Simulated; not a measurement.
## Stretching the linear Si chain

Aim: how do moment and conductance of the linear Si chain follow its length?

Calculated with an electronic-structure code; DFT PBE, plane waves, PAW; relaxation of a chain's period, in the first sound run; inputs show where later runs differ.

## 1. Set-up

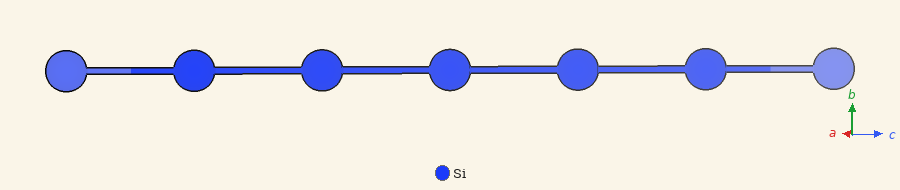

Start, viewed from the side, with the c axis across the page; silicon blue. 1×1×4 cells are drawn. Some periodic images of atoms are drawn too.

The cell holds 1 atom: 1 Si. Its edges and angles: a = 7.500 Å, b = 7.500 Å, c = 2.065 Å, α = 90.0°, β = 90.0°, γ = 90.0°. Vacuum lies along a and b. The structure's axis is c.

## 2. The relaxed wire

Band widths follow the bond lengths, so the chain is relaxed first. The atoms and the third cell vector are free; the box across stays fixed as vacuum. Moments are seeded so that a magnetic state can form if it lies lower. A Fermi-Dirac smearing is set since the result may be a metal. The pressure printed is a third of the stress's trace over the whole box, vacuum included; only the stress along the axis is relaxed.

input.yaml

```yaml
crystal:
  lattice:
    - [7.5, 0.0, 0.0]
    - [0.0, 7.5, 0.0]
    - [0.0, 0.0, 2.0646]
  atoms:
    - { symbol: Si, position: [0.5, 0.5, 0.0], spin: 0.3 }
magnetization:
  spin_polarized: true
kpoints:
  mp_grid: { grid: [1, 1, 39] }
scf:
  occupations: { method: fermi_dirac, width: 0.05 }
hamiltonian:
  xc: pbe
relax:
  cell: { fix: [a, b, alpha, beta, gamma] }
  max_steps: 60
```

Started as:

```
$ dft run input.yaml --threads 4 --pin off --max-ram 8192MiB --backend cpu --events-out ev --progress --plain --runs-dir out
```

Numbers of over 12 decimals in the logs are rounded to 6 here.

What it wrote:

```text
Engine: dft, aarch64-unknown-linux-gnu
Pseudopotentials: kind: paw
Pseudopotential: Si, paw, valence charge 4, recommended cutoff 420 eV (normal), Si.paw
Functional definition: PBE
  parameter kappa = 0.804
  parameter beta = 0.066725
  exchange = pbe_x(kappa = kappa, mu = beta*pi^2/3)
  correlation = pbe_c(beta = beta)
Crystal: 1 atoms, lattice volume = 116.134 Å³
Basis set: ecut = 420 eV, 2279 PW (Γ), exchange–correlation on 108×108×30 points (8 copies of the dense FFT grid, shifted against one another)
Bands: 7, of which v1, the nominal top of the filled ones, is band 2 counted from 1 (1 counted from 0)
Symmetry: 16 space group operations
Space group: P4/mmm (ITA 123), of the structure as read, at distance tolerance 4.9e-5 Å
Magnetic group: BNS 123.339 (UNI 999), of the structure as read, at distance tolerance 4.9e-5 Å
k-points: 20 of 39
Non-local potential: Si, projectors of the file, l = 0: 2, l = 1: 2, l = 2: 2
PAW form: soft (Blöchl's): semilocal exchange-correlation on the pseudo side does not see the compensation charge
PAW one-centre angular grid: Si, 110 points (default); XC on 64 Gauss nodes
Initial density: superposition of atomic densities (neutral atoms: chi_scale 0, normalization atom)
Starting moments: Σ|m| = 0.3 μB on 1 of 1 site
Initial wavefunctions: pseudopotential atomic-orbital guess
Functional: x = pbe(κ = 0.804, μ = 0.219515), c = pbe(β = 0.066725)
SCF iter   1: F=—  HF=-633.886543 eV  |F-HF|=—  |Δ(HF+E_count)|=         —  Δρ=1.07e-2 (↑8.50e-3 ↓1.07e-2)  dr2=5.34e-1  dr2_m=4.83e-3  M=0.115 μB ∫|m|=0.115 μB  β_m=0.30  ethr=3.10e-3  ⟨swp⟩=6.5  Hψ=3094  notcnv=0
preconditioner: auto → none  [insulator: Δε(μ)=0.275 eV  Ē_g=9.166 eV  σ=0.050 eV  W_gap=0.52  n_scr=8 (ndim 8)  ℏωp=6.0 eV  f_vac=0.507  D(μ)=1.18/eV (n_scr^D=8)  ε∞_Penn≈1.4]
SCF iter   2: F=—  HF=-633.745337 eV  |F-HF|=—  |Δ(HF+E_count)|=   1.41e-1  Δρ=6.87e-3 (↑5.37e-3 ↓6.87e-3)  dr2=1.79e-1  dr2_m=3.71e-3  M=0.081 μB ∫|m|=0.082 μB  β_m=0.30  ethr=3.10e-3  ⟨swp⟩=1.9  Hψ=687  notcnv=0  defer=5
preconditioner: auto → LDOS  [metal: Δε(μ)=0.089 eV  Ē_g=9.060 eV  σ=0.050 eV  W_gap=0.42  n_scr=8 (ndim 8)  ℏωp=6.1 eV  f_vac=0.533  D(μ)=0.95/eV (n_scr^D=8)]
spin=Collinear: LDOS preconditioning applied to the charge; magnetization (m = ρ↑ − ρ↓) channel mixes plain (no charge-response kernel on spin).
SCF iter   3: F=—  HF=-633.689254 eV  |F-HF|=—  |Δ(HF+E_count)|=   5.61e-2  Δρ=2.32e-3 (↑2.32e-3 ↓1.65e-3)  dr2=1.25e-2  dr2_m=2.36e-3  M=0.063 μB ∫|m|=0.064 μB  β_m=0.30  ethr=3.10e-3  ⟨swp⟩=2.4  Hψ=520  notcnv=0  defer=5
SCF iter   4: F=—  HF=-633.689111 eV  |F-HF|=—  |Δ(HF+E_count)|=   1.43e-4  Δρ=1.79e-3 (↑1.27e-3 ↓1.79e-3)  dr2=5.47e-3  dr2_m=1.37e-3  M=0.054 μB ∫|m|=0.054 μB  β_m=0.30  ethr=3.11e-4  ⟨swp⟩=2.4  Hψ=553  notcnv=0  defer=20
SCF iter   5: F=—  HF=-633.688565 eV  |F-HF|=—  |Δ(HF+E_count)|=   5.46e-4  Δρ=9.28e-4 (↑9.28e-4 ↓8.55e-4)  dr2=9.54e-5  dr2_m=8.05e-4  M=0.047 μB ∫|m|=0.047 μB  β_m=0.30  ethr=1.37e-4  ⟨swp⟩=2.8  Hψ=462  notcnv=0  defer=20
SCF iter   6: F=—  HF=-633.689601 eV  |F-HF|=—  |Δ(HF+E_count)|=   1.04e-3  Δρ=6.75e-4 (↑6.75e-4 ↓6.72e-4)  dr2=4.70e-6  dr2_m=4.81e-4  M=0.041 μB ∫|m|=0.042 μB  β_m=0.30  ethr=2.38e-6  ⟨swp⟩=2.2  Hψ=480  notcnv=0  defer=20
SCF iter   7: F=—  HF=-633.690054 eV  |F-HF|=—  |Δ(HF+E_count)|=   4.53e-4  Δρ=5.28e-4 (↑5.27e-4 ↓5.28e-4)  dr2=8.92e-8  dr2_m=2.96e-4  M=0.036 μB ∫|m|=0.037 μB  β_m=0.30  ethr=1.17e-7  ⟨swp⟩=2.1  Hψ=480  notcnv=0  defer=20
Mixer restart at iter 7: flushing history
spin-set hold released at iteration 7 (site moments contracting): the magnetisation degrees of freedom join the quasi-Newton model from the next iteration; the mixer history was flushed
SCF iter   8: F=—  HF=-633.690333 eV  |F-HF|=—  |Δ(HF+E_count)|=   2.79e-4  Δρ=4.21e-4 (↑4.21e-4 ↓4.20e-4)  dr2=7.19e-8  dr2_m=1.88e-4  M=0.032 μB ∫|m|=0.033 μB  β_m=0.56  ethr=2.23e-9  ⟨swp⟩=3.2  Hψ=421  notcnv=0  defer=20
SCF iter   9: F=—  HF=-633.690861 eV  |F-HF|=—  |Δ(HF+E_count)|=   5.29e-4  Δρ=1.33e-4 (↑1.33e-4 ↓1.30e-4)  dr2=1.32e-8  dr2_m=1.83e-5  M=0.016 μB ∫|m|=0.017 μB  β_m=0.82  ethr=1.80e-9  ⟨swp⟩=4.1  Hψ=516  notcnv=0  defer=20
SCF iter  10: F=—  HF=-633.690989 eV  |F-HF|=—  |Δ(HF+E_count)|=   1.28e-4  Δρ=4.01e-5 (↑3.90e-5 ↓4.01e-5)  dr2=2.05e-9  dr2_m=1.66e-6  M=0.004 μB ∫|m|=0.005 μB  β_m=0.91  ethr=3.30e-10  ⟨swp⟩=4.7  Hψ=572  notcnv=0  defer=20
SCF iter  11: F=—  HF=-633.691000 eV  |F-HF|=—  |Δ(HF+E_count)|=   1.07e-5  Δρ=2.74e-6 (↑2.74e-6 ↓2.17e-6)  dr2=1.00e-9  dr2_m=6.12e-9  M=-0.000 μB ∫|m|=0.000 μB  β_m=0.96  ethr=5.11e-11  ⟨swp⟩=6.0  Hψ=804  notcnv=0
SCF iter  12: F=—  HF=-633.691000 eV  |F-HF|=—  |Δ(HF+E_count)|=   2.98e-8  Δρ=2.17e-7 (↑2.17e-7 ↓1.81e-7)  dr2=1.24e-10  dr2_m=2.99e-11  M=0.000 μB ∫|m|=0.000 μB  β_m=0.98  ethr=2.51e-11  ⟨swp⟩=4.0  Hψ=642  notcnv=0
SCF iter  13: F=-633.691000 eV  HF=-633.691000 eV  |F-HF|=5.91e-12  |Δ(HF+E_count)|=  1.93e-10  Δρ=7.74e-8 (↑3.94e-8 ↓7.74e-8)  dr2=6.82e-12  dr2_m=1.71e-12  M=0.000 μB ∫|m|=0.000 μB  ethr=3.11e-12  ⟨swp⟩=2.8  Hψ=541  notcnv=0
WARN: the starting moments were not kept: the SCF closed with an absolute magnetisation of 5.4e-6 μB, where they sum to 0.3 μB in size (1 site). That is at most 0.1 of that sum. Measured as dr2_m measures the in/out step, that magnetisation stands 6.7e-12 eV from none, at or under the dr2_threshold of 1.0e-7 eV: it is no larger than a step whose dr2_m would equal this threshold. The system may hold no moment; this SC [...]
SCF 1 converged in 13 iterations: F = -633.691000 eV  dr2 = 6.82e-12
  greatest PAW one-centre occupation: 0.643 electrons in one spin orbital (limit 2), on the Si atom at site 0 (counted from 0), in its partial waves of l = 0
relax step   1: F+E_penalty+E_count = -633.69099989 eV  Δ(F+E_penalty+E_count) = +0.000e0 eV  max|allowed force component| = 0.000e0 eV/Å  Δτ_max = 0.0000 Å  P = +1.099 GPa  Ω = 116.134 Å³  fix = [a, b, alpha, beta, gamma]  reactions: a +0.158, b +0.158 GPa  (13 SCF iters, dr2 threshold 1.00e-7 eV, accepted)
Crystal: 1 atoms, lattice volume = 118.536 Å³
Basis set: ecut = 420 eV, 2335 PW (Γ), exchange–correlation on 108×108×30 points (8 copies of the dense FFT grid, shifted against one another)
Initial density: handed on by an earlier stage of this run
Starting moments: Σ|m| = 0.3 μB on 1 of 1 site; this step starts from the density that it was given
Initial wavefunctions: those handed on with the density
iter 1 solved again at ethr=1.31e-4 eV; its pass at ethr=3.10e-3 eV (dr2=5.25e-3 eV) is discarded
[...]
iter 7 did not close the SCF: its close was put off for a magnetic moment that had not settled (scf_convergence_deferred on its scf_iter line)
SCF iter   7: F=-633.775329 eV  HF=-633.775329 eV  |F-HF|=2.92e-10  |Δ(HF+E_count)|=   8.18e-9  Δρ=3.97e-7 (↑3.97e-7 ↓3.46e-7)  dr2=6.36e-11  dr2_m=1.41e-10  M=-0.000 μB ∫|m|=0.000 μB  β_m=0.98  ethr=1.09e-11  ⟨swp⟩=1.1  Hψ=827  notcnv=0
SCF iter   8: F=-633.775329 eV  HF=-633.775329 eV  |F-HF|=2.27e-12  |Δ(HF+E_count)|=  5.99e-10  Δρ=4.83e-8 (↑4.83e-8 ↓3.04e-8)  dr2=1.14e-11  dr2_m=6.70e-13  M=-0.000 μB ∫|m|=0.000 μB  ethr=1.59e-12  ⟨swp⟩=1.0  Hψ=818  notcnv=0
the starting moments were not kept: the SCF closed with an absolute magnetisation of 2.0e-6 μB, where they sum to 0.3 μB in size (1 site). That is at most 0.1 of that sum. Measured as dr2_m measures the in/out step, that magnetisation stands 7.8e-13 eV from none, at or under the dr2_threshold of 1.0e-7 eV: it is no larger than a step whose dr2_m would equal this threshold.
SCF 3 converged in 8 iterations: F = -633.775329 eV  dr2 = 1.14e-11
  greatest PAW one-centre occupation: 0.684 electrons in one spin orbital (limit 2), on the Si atom at site 0 (counted from 0), in its partial waves of l = 0
relax step   3: F+E_penalty+E_count = -633.77532900 eV  Δ(F+E_penalty+E_count) = -4.568e-2 eV  max|allowed force component| = 0.000e0 eV/Å  Δτ_max = 0.0000 Å  P = +0.150 GPa  Ω = 124.198 Å³  energy of the carried Pulay correction = -1.596e-4 eV  fix = [a, b, alpha, beta, gamma]  reactions: a +0.154, b +0.154 GPa  (8 SCF iters, dr2 threshold 1.00e-7 eV, accepted)
[...]
relax step   4: F+E_penalty+E_count = -633.77558723 eV  Δ(F+E_penalty+E_count) = -2.582e-4 eV  max|allowed force component| = 0.000e0 eV/Å  Δτ_max = 0.0000 Å  P = +0.130 GPa  Ω = 124.579 Å³  energy of the carried Pulay correction = -1.667e-4 eV  fix = [a, b, alpha, beta, gamma]  reactions: a +0.153, b +0.153 GPa  (7 SCF iters, dr2 threshold 5.10e-8 eV, accepted)
[...]
relax step   5: F+E_penalty+E_count = -633.77573762 eV  Δ(F+E_penalty+E_count) = -1.504e-4 eV  max|allowed force component| = 0.000e0 eV/Å  Δτ_max = 0.0000 Å  P = +0.104 GPa  Ω = 125.120 Å³  energy of the carried Pulay correction = -1.769e-4 eV  fix = [a, b, alpha, beta, gamma]  reactions: a +0.153, b +0.153 GPa  (7 SCF iters, dr2 threshold 1.76e-8 eV, accepted)
Initial wavefunctions: pseudopotential atomic-orbital guess (no wavefunctions were taken with the density)
iter 1 solved again at ethr=2.04e-6 eV; its pass at ethr=3.10e-3 eV (dr2=8.18e-5 eV) is discarded
SCF iter   1: F=—  HF=-633.776312 eV  |F-HF|=—  |Δ(HF+E_count)|=         —  Δρ=2.56e-5 (↑2.56e-5 ↓2.56e-5)  dr2=3.01e-7  dr2_m=1.80e-12  M=-0.000 μB ∫|m|=0.000 μB  β_m=0.30  ethr=2.04e-6  ⟨swp⟩=2.8  Hψ=3802  notcnv=0
eigensolver tolerance schedule: the retry pair's looser diagonalisation over-reported the residual by 270.45 of it (diagonalisation noise at 0.22 of the residual, at the tolerance the schedule requests for it); recorded, not acted on — ethr = c·dr2/N_el stays at c = 1.0e-1
preconditioner: auto → none  [insulator: Δε(μ)=0.309 eV  Ē_g=9.466 eV  σ=0.050 eV  W_gap=0.82  n_scr=8 (ndim 8)  ℏωp=6.6 eV  f_vac=0.560  D(μ)=0.92/eV (n_scr^D=4)  ε∞_Penn≈1.5]
SCF iter   2: F=—  HF=-633.776314 eV  |F-HF|=—  |Δ(HF+E_count)|=   1.79e-6  Δρ=1.81e-5 (↑1.81e-5 ↓1.81e-5)  dr2=1.47e-7  dr2_m=1.03e-12  M=-0.000 μB ∫|m|=0.000 μB  β_m=0.64  ethr=7.53e-9  ⟨swp⟩=2.2  Hψ=356  notcnv=0
SCF iter   3: F=—  HF=-633.776316 eV  |F-HF|=—  |Δ(HF+E_count)|=   2.14e-6  Δρ=7.78e-7 (↑7.78e-7 ↓7.66e-7)  dr2=1.89e-9  dr2_m=2.14e-13  M=-0.000 μB ∫|m|=0.000 μB  β_m=0.63  ethr=3.67e-9  ⟨swp⟩=2.0  Hψ=362  notcnv=0
SCF iter   4: F=—  HF=-633.776316 eV  |F-HF|=—  |Δ(HF+E_count)|=  4.53e-10  Δρ=3.12e-7 (↑3.12e-7 ↓3.03e-7)  dr2=2.57e-10  dr2_m=1.11e-13  M=-0.000 μB ∫|m|=0.000 μB  β_m=0.79  ethr=4.73e-11  ⟨swp⟩=1.2  Hψ=290  notcnv=0
SCF iter   5: F=—  HF=-633.776317 eV  |F-HF|=—  |Δ(HF+E_count)|=   1.09e-6  Δρ=6.80e-8 (↑6.80e-8 ↓6.40e-8)  dr2=1.57e-11  dr2_m=3.49e-14  M=-0.000 μB ∫|m|=0.000 μB  β_m=0.90  ethr=6.43e-12  ⟨swp⟩=3.0  Hψ=425  notcnv=0
SCF iter   6: F=-633.776317 eV  HF=-633.776317 eV  |F-HF|=2.27e-13  |Δ(HF+E_count)|=  8.41e-12  Δρ=4.97e-9 (↑4.97e-9 ↓4.89e-9)  dr2=1.80e-13  dr2_m=8.06e-15  M=-0.000 μB ∫|m|=0.000 μB  ethr=1.00e-12  ⟨swp⟩=5.2  Hψ=751  notcnv=0
the starting moments were not kept: the SCF closed with an absolute magnetisation of 2.4e-7 μB, where they sum to 0.3 μB in size (1 site). That is at most 0.1 of that sum. Measured as dr2_m measures the in/out step, that magnetisation stands 8.6e-15 eV from none, at or under the dr2_threshold of 1.0e-11 eV: it is no larger than a step whose dr2_m would equal this threshold.
SCF 6 converged in 6 iterations: F = -633.776317 eV  dr2 = 1.80e-13
relax step   6: F+E_penalty+E_count = -633.77631683 eV  Δ(F+E_penalty+E_count) = -5.792e-4 eV  max|allowed force component| = 0.000e0 eV/Å  Δτ_max = 0.0000 Å  P = +0.111 GPa  Ω = 125.120 Å³  fix = [a, b, alpha, beta, gamma]  reactions: a +0.155, b +0.155 GPa  stress off target by 2.31e-2 GPa on what of the cell is left free  SCF on the basis re-selected at this cell (its energy is not comparable with the rows above)  (6 SCF iters)
basis re-selected at this cell: Δ(F+E_penalty+E_count) = -5.792e-4 eV, ΔP = +0.007 GPa vs the last step (what re-selecting the basis moved, of the pressure what is left beyond the Pulay correction that the steps carried, after the strain that the cell walked since its last selection, with what the two solves' SCF thresholds leave and, on support functions, any second-order correction that the steps lacked; it is no measure of the basis error at this ecutwfc). This SCF's stress stands 2.31e-2 GPa from its target on what of the cell is left free (relax.cell.stress_tol is 5.00e-2 GPa) and its largest allowed force component is 0.00e0 eV/Å (relax.f_tol is 1.00e-2 eV/Å): [rest of the remark cut]
SCF converged after 6 iterations
Magnetization: -0.0000 μB (2.0000 up, 2.0000 down)
Absolute magnetization: 0.0000 μB (∫|ρ↑−ρ↓|, with the PAW one-centre terms)
Spin contamination: 0.0000 ħ² per cell (⟨S²⟩ above its minimum at these occupations)
Per-site moments (μB) at R_I (Å): [(-8.453267101655076e-8, 0.917548)]
Free energy (F): -633.776317 eV
Harris-Foulkes:  -633.776317 eV  (|F-HF|=2.27e-13)
Internal energy: -633.768600 eV  (E = F + TS)
E sigma→0 (E₀):  -633.772459 eV
Entropy (-TS):   -0.007717 eV (-7.717 meV/atom)
Fermi energy:    -3.326362 eV
--- Per-component energies (eV) ---
  E_band       = -28.935989
  E_kinetic    = 36.992316
  E_local      = -173.382683  (includes V_loc(G=0)·N_el)
  E_nonlocal   = 26.483752
  E_hartree    = 63.330067
  E_xc         = -53.035430
  E_vxc        = -43.686288  (∫ρ·V_xc dr)
  E_paw        = -512.298620  (= ΣΔE_a)
  E_vpaw       = -2.003223  (= ΣTr[D̂ρ^β])
  E_aug_tail   = 0.000007  (compensation charges beyond the density's cutoff)
  E_ewald      = -21.858010
  E_smearing   = -0.007717  (= −TS)
  E_closure    = -0.000000  (closes the sum)
  Σ components = -633.776317   (vs F -633.776317, Δ=0.00e0)
--- Forces (eV/Å), atoms counted from 1 ---
  atom   1  Si     0.00000000     0.00000000     0.00000000
  max |Σ_I F_I| component: 1.97e-31 eV/Å
--- Stress (GPa, compression-positive) ---
        0.154961       0.000000       0.000000
        0.000000       0.154961       0.000000
        0.000000       0.000000       0.023113
  P = ⅓ Tr σ = 0.1110 GPa (1.110 kbar)
--- Relaxed structure (5 steps of the walk, 5 accepted, 1 SCFs on fresh bases) ---
  F+E_penalty+E_count = -633.77631683 eV   max|allowed force component| = 0.000e0 eV/Å   (the final SCF, on the basis selected at the relaxed cell)
  cell:  # Å, volume = 125.1201 Å³
    - [7.5, 0.0, 0.0]
    - [0.0, 7.5, 0.0]
    - [0.0, 0.0, 2.224358]
  atoms:
    - { symbol: Si, position: [0.5, 0.5, 0.0] }
```

Wall time 5.2 s (4 threads of Arm Neoverse V1, shared host); peak memory 0.35 GiB; 19 s of CPU time.

Relaxation path:

| step | energy less that of the first step (eV) | largest force component (eV/Å) | pressure (GPa) | volume (Å³) |
| --- | --- | --- | --- | --- |
| 1 | 0.0000 | 0.0000 | 1.10 | 116.13 |
| 2 | -0.0386 | 0.0000 | 0.86 | 118.54 |
| 3 | -0.0843 | 0.0000 | 0.15 | 124.20 |
| 4 | -0.0846 | 0.0000 | 0.13 | 124.58 |
| 5 | -0.0847 | 0.0000 | 0.10 | 125.12 |
| 6* | -0.0853 | 0.0000 | 0.11 | 125.12 |

Relaxation steps marked * repeat the geometry before them on a plane-wave basis chosen anew for their cell, so energy and pressure can jump there.

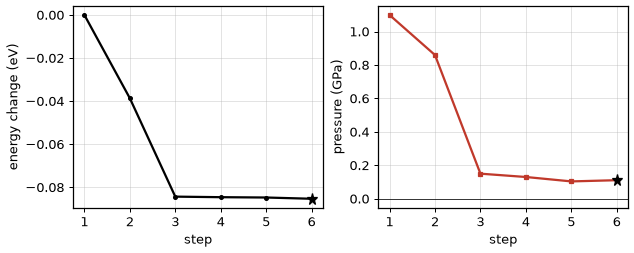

Energy and pressure along the relaxation. Stars mark steps on a basis chosen anew.

| cell as run | before | after | change |
| --- | --- | --- | --- |
| c (Å) | 2.065 | 2.224 | +7.7 % |

Final coordinates:

```
Si
1.0
     7.50000    0.00000    0.00000
     0.00000    7.50000    0.00000
     0.00000    0.00000    2.22436
Si
1
Cartesian
  3.7500 3.7500 0.0000
```

This step gave:

| Property | Result |
| --- | --- |
| energy at zero smearing | -633.7725 eV |
| cell length along the wire | 2.224 Å |

The cell's length comes to 2.224 Å with no moment.

## 3. The chain at a fixed length, period over the relaxed period 0.88, k-mesh 1×1×41

This step: DFT PBE, plane waves, PAW; channels and complex bands of a perfect chain.

The period is set to 0.88 times the relaxed one: shorter bonds widen the bands.

The cell differs from the one that the last finished run ended in (c 2.224 → 1.957 Å).

input.yaml, the sections that differ from step 2:

```yaml
crystal:
  lattice:
    - [7.5, 0.0, 0.0]
    - [0.0, 7.5, 0.0]
    - [0.0, 0.0, 1.957434838]
  atoms:
    - { symbol: Si, position: [0.5, 0.5, 0.0], spin: 0.3 }
kpoints:
  mp_grid: { grid: [1, 1, 41] }
output:
  transmission:
    e_range: [-2, 2]
    de: 0.035
    kmesh: [1, 1]
    reduced_basis: true
    leads: [[0, 0]]
  stress: true
# magnetization, scf, hamiltonian: as in step 2
# relax: removed
```

What it wrote:

```text
[...]
Crystal: 1 atoms, lattice volume = 110.106 Å³
Basis set: ecut = 420 eV, 2119 PW (Γ)
Bands: 7, of which v1, the nominal top of the filled ones, is band 2 counted from 1 (1 counted from 0)
Symmetry: 16 space group operations
[...]
k-points: 21 of 41
[...]
Starting moments: Σ|m| = 0.3 μB on 1 of 1 site
[...]
SCF iter   1: F=—  HF=-633.781802 eV  |F-HF|=—  |Δ(HF+E_count)|=         —  Δρ=1.35e-2 (↑1.13e-2 ↓1.35e-2)  dr2=8.04e-1  dr2_m=8.75e-3  M=0.056 μB ∫|m|=0.056 μB  β_m=0.30  ethr=3.10e-3  ⟨swp⟩=6.5  Hψ=3245  notcnv=0
[...]
SCF iter  13: F=-633.472572 eV  HF=-633.472572 eV  |F-HF|=0.00e0  |Δ(HF+E_count)|=  2.61e-11  Δρ=8.13e-9 (↑8.13e-9 ↓7.63e-9)  dr2=6.77e-14  dr2_m=4.70e-14  M=-0.000 μB ∫|m|=0.000 μB  ethr=1.00e-12  ⟨swp⟩=2.0  Hψ=541  notcnv=0
SCF 1 converged in 13 iterations: F = -633.472572 eV  dr2 = 6.77e-14
[...]
transmission: 6 of 36 steps passed
transmission: 9 of 36 steps passed
[...]
transmission: 36 of 36 steps passed
SCF converged after 13 iterations
Magnetization: -0.0000 μB (2.0000 up, 2.0000 down)
Absolute magnetization: 0.0000 μB (∫|ρ↑−ρ↓|, with the PAW one-centre terms)
[...]
Per-site moments (μB) at R_I (Å): [(9.722257470225902e-9, 0.807442)]
Free energy (F): -633.472572 eV
[...]
Internal energy: -633.467035 eV  (E = F + TS)
E sigma→0 (E₀):  -633.469803 eV
Entropy (-TS):   -0.005537 eV (-5.537 meV/atom)
Fermi energy:    -2.985727 eV
[...]
--- Stress (GPa, compression-positive) ---
        0.154195       0.000000       0.000000
        0.000000       0.154195       0.000000
        0.000000       0.000000      10.287451
  P = ⅓ Tr σ = 3.5319 GPa (35.319 kbar)
--- Band table (eV; the first three rows and the last of 42) ---
[...]
--- Transmission ---
  basis      : 497 plane waves across, 3 finite elements along
  points     : 1, standing for a mesh of 1 x 1
  filling    : by the input's occupations and mesh, since the crystals that have channels conduct as metals do. If one of these is a semiconductor, that mesh has misplaced its level
  energies   : 115 from -2.000000 to 1.990000 eV about the Fermi level, 0.035000 eV apart; the leads are filled to 0.000000 eV, and channels, transmission and decay are at -0.005000 eV
  crystal 0  : Si1, at the sites [0, 0], period 1.9574 Å: whole cells are its period
    offset         : up to 0.0000 Å between an atom of the period and one for which it stands
    filled         : 52.2 meV under the level at which it is neutral
    channels       : 2.000000e0 up, 2.000000e0 down
    conductance    : 2.7549e14 S/m² at 300 K; may be off by some 0.0 % by where its bands' edges are placed, 0.0 % from the distance to neutral
```

Wall time 15 s (4 threads); peak memory 0.38 GiB; 49 s of CPU time.

The column dr2 measures how far the density is from self-consistency, as an energy; F and HF (Harris–Foulkes) agree once it is small.

Numbers from this step:

- energy at zero smearing: -633.4698 eV
- channels at the energy nearest the Fermi level, spin up: 2
- channels at the energy nearest the Fermi level, spin down: 2
- conductance of the lead as this run defines it: 2.000 G₀
- band gap: 0 eV

Open channels of the lead against energy, zero at the Fermi level:

| energy (eV) | spin up | spin down |
| --- | --- | --- |
| -2.000 | 2 | 2 |
| -1.510 | 2 | 2 |
| -0.985 | 2 | 2 |
| -0.495 | 2 | 2 |
| -0.005 | 2 | 2 |
| 0.485 | 2 | 2 |
| 1.010 | 3 | 3 |
| 1.500 | 3 | 3 |

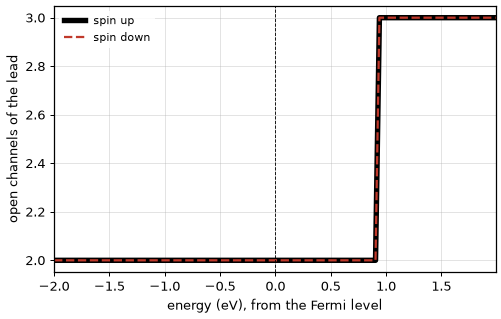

Open channels of the lead against energy.

At the computed energy nearest the Fermi level there are 2 spin-up and 2 spin-down channels, and the thermal average gives 2.00 G₀.

[end of part 1 of 3]

[Logs are printed without paths, hosts, clocks, repeated set-up lines and the standing remarks that a program may print on its own settings, such as how far it seeks lower states.]

[Hosts, paths, dates, database ids (printed as entryN), source tags and the programs' standing remarks are cut or masked in the printed files.]
